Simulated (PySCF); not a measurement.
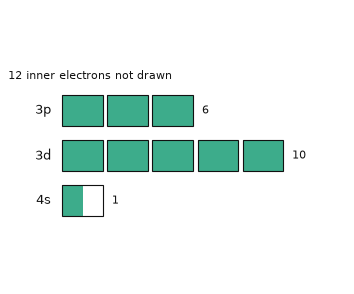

**Figure 1.** The outer shells of the nominal configuration: a box for each of the 2l + 1 orbitals, shaded by the share of the shell that is filled, with the electron count at the right.

## Ge³⁺: atomic calculation

System: Ge³⁺, configuration 1s2 2s2 2p6 3s2 3p6 3d10 4s1, multiplicity 2.
Method: unrestricted PBE0, dyall-av2z, non-relativistic, point nucleus (PySCF).

**Log (extracts)**
```
damping factor = 0
level_shift factor = 0
DIIS = <class 'pyscf.scf.diis.CDIIS'>
diis_start_cycle = 1
diis_space = 10
diis_damp = 0
SCF conv_tol = 1e-09
SCF conv_tol_grad = None
number electrons alpha = 15  beta = 14
XC functionals = PBE0
    C. Adamo and V. Barone.,  J. Chem. Phys. 110, 6158 (1999)
    M. Ernzerhof and G. E. Scuseria.,  J. Chem. Phys. 110, 5029 (1999)
cycle= 1 E= -2074.57793621994  delta_E= -0.0127  |g|= 0.0739  |ddm|= 0.145
cycle= 2 E= -2074.57777415689  delta_E= 0.000162  |g|= 0.0966  |ddm|= 0.0513
cycle= 3 E= -2074.57850747243  delta_E= -0.000733  |g|= 0.00498  |ddm|= 0.0139
cycle= 4 E= -2074.57850994026  delta_E= -2.47e-06  |g|= 0.000167  |ddm|= 0.000868
cycle= 5 E= -2074.57850994307  delta_E= -2.8e-09  |g|= 3.2e-05  |ddm|= 0.000198
cycle= 6 E= -2074.57850994318  delta_E= -1.16e-10  |g|= 1.36e-06  |ddm|= 2.98e-05
converged SCF energy = -2074.57850994318  <S^2> = 0.75026466  2S+1 = 2.0002646
```

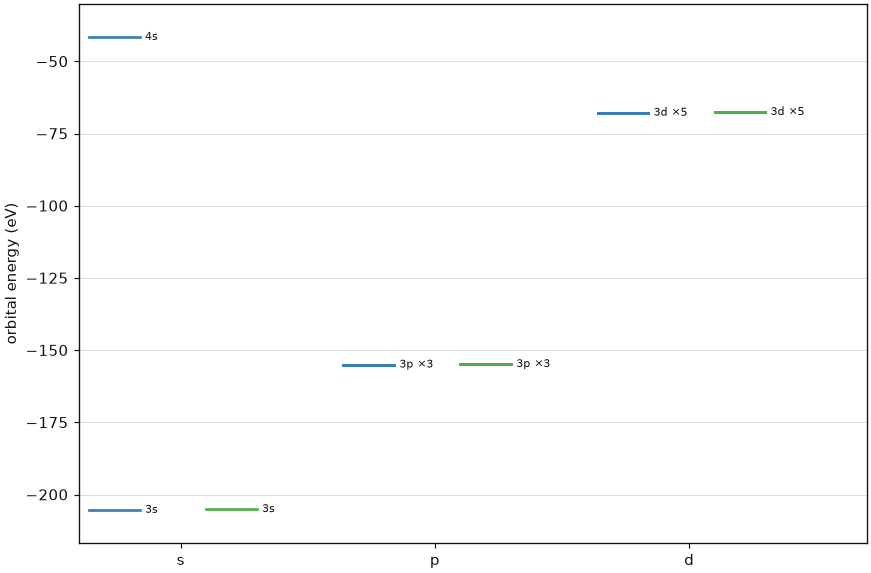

**Figure 2.** Orbital energies of the mean field, from the top down to −205.3 eV, by angular momentum, α spin at the left of each column and β at the right; ×n counts the orbitals under one label. The highest filled orbital is 4s α at −41.6 eV, the lowest empty one s β at −37.2 eV.

**The input**
```python
from pyscf import gto, scf, dft, mp, cc
import basis_set_exchange as bse
mol = gto.M(atom="Ge 0 0 0", charge=3, spin=1, symmetry="D2h",
            basis=gto.basis.parse(bse.get_basis("dyall-av2z", elements=["Ge"], fmt="nwchem")))
mf = dft.UKS(mol, xc="PBE0")
mf.irrep_nelec = {'Ag': (6, 5), 'B1g': (1, 1), 'B2g': (1, 1), 'B3g': (1, 1), 'B1u': (2, 2), 'B2u': (2, 2), 'B3u': (2, 2)}
mf.kernel()
```

The script is an equivalent of what the driver set up; the driver started from orbitals of its own, so the log can be shorter than this script's would be, and it computed the properties (radii, ⟨L²⟩, response) afterwards. It held the occupations shell by shell, which the script's counts by irreducible representation don't always enforce.

**Results in brief**

```
             quantity                      value
              outcome                  converged
         total energy         −2074.5785 hartree
       kinetic energy          2073.3017 hartree
                 ⟨S²⟩                      0.750
static polarisability                 6.49 bohr³
  C₆ of the like pair         13.2 hartree bohr⁶
       SCF iterations                          6
             hardware  1 CPU thread, shared host
             CPU time     15 s (integrals apart)
```
